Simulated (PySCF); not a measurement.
# C$_{4}$H$_{6}$F$_{3}$NSi: what the fields show

Input file:

```
{"job": {"kind": "nmr", "xc": "PBE0", "basis": "pcSseg-1"}, "charge": 0, "multiplicity": 1}
C     -1.840158    -0.429309    -1.632401
C     -0.850142    -1.040257    -0.999365
Si     0.610085    -0.171459    -0.202491
N      0.032877     1.274617     0.503939
C      0.246434     2.502995     0.429674
C      1.074379    -1.185690     1.391750
F      1.344771    -2.475627     1.091469
F      2.182777    -0.715750     2.004707
F      0.115299    -1.219675     2.332677
H     -2.654923    -0.970700    -2.087165
H     -1.881471     0.644357    -1.715589
H     -0.860729    -2.121976    -0.945859
H      1.826437    -0.225943    -1.022680
H      0.997281     2.966365    -0.212926
H     -0.347331     3.176042     1.042348
```

Launched as:

```sh
OMP_NUM_THREADS=1 python probes_run.py task.json out
```

Geometry: GFN2-xTB.

Computed with PySCF 2.14.0, PBE0/pcSseg-1, SCF density, gas phase, non-relativistic.

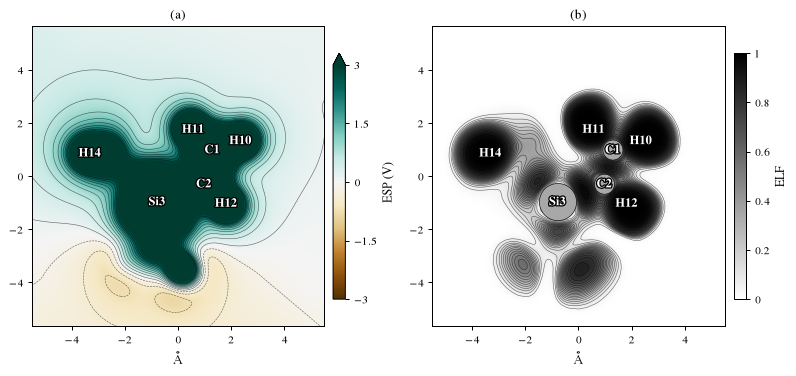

Figure 1. (a) electrostatic potential; (b) electron localisation function on the plane of atoms H10, C1 and H11. Grey discs cover the atomic cores in the ELF map.

### What do the fields say about this system?

The section cuts through C, Si and H sites. C–C (1.32 Å): the ELF peaks at about 0.90 between the atoms (a short, multiple covalent bond). C–Si (1.88 Å): the ELF peaks at about 0.95 between the atoms: a covalent bond. C–H (1.08 Å): the ELF climbs to about 1 towards the hydrogen, as it does in any bond to H: an ordinary covalent bond to hydrogen. The ELF also peaks beside F7, away from the bonds: lone-pair regions. In this plane, outside the dense part of the molecule, the potential is most negative (−0.9 V) near F7, which lies off the plane.

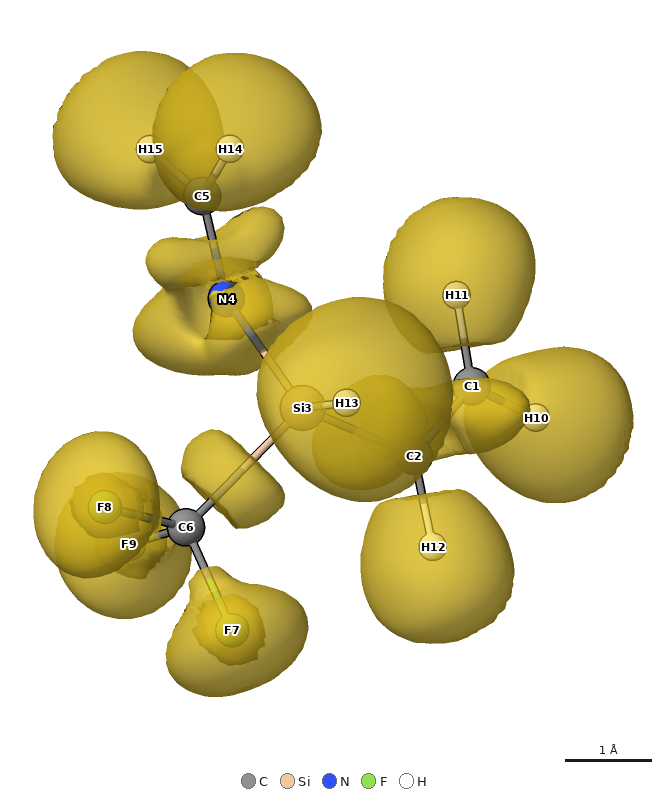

Figure 2. Isosurface of the ELF at 0.75 (yellow), seen at a tilt. Core shells and regions of very low density are left out.

### What do the ELF domains correspond to?

The ELF exceeds this value in one region between bonded C–C atoms (shared pairs), two regions between bonded C–Si atoms (shared pairs), six regions around hydrogen nuclei, three regions on F in which the atom's valence shell and bonds are merged and one region on N in which the atom's valence shell and bonds are merged. Along the contacts the grid gives the following. C–N (1.25 Å): the ELF peaks at about 0.90 between the atoms (a multiple bond).

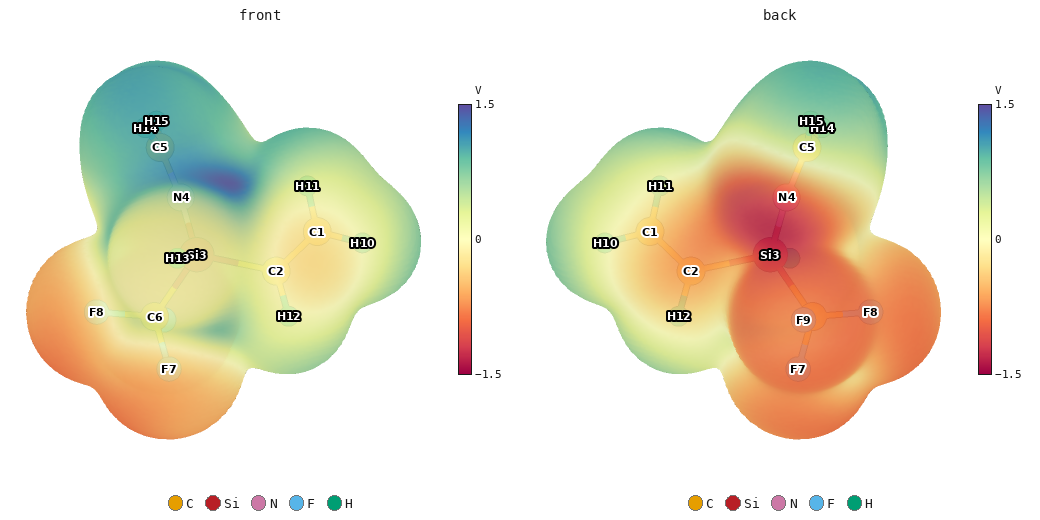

Figure 3. The electrostatic potential painted on the density surface at 0.001 e/bohr³, seen from the front and from behind; the colour scale runs from red (negative) to blue (positive).

### Describe the electrostatic potential map.

The most negative region (about −1.3 V, or −30 kcal/mol for a unit charge) lies over N4 and F9, the most positive (about +1.3 V, or +30 kcal/mol for a unit charge) over Si3.

### How polar is the molecule by this calculation?

Its dipole moment is 4.10 D.

Timing: the PBE0/pcSseg-1 NMR shielding run behind this (15 atoms in its input) took 65 s of wall time on one thread of Arm Neoverse N1, with a peak memory of 0.85 GiB. The host was shared with other jobs, which can slow a run.
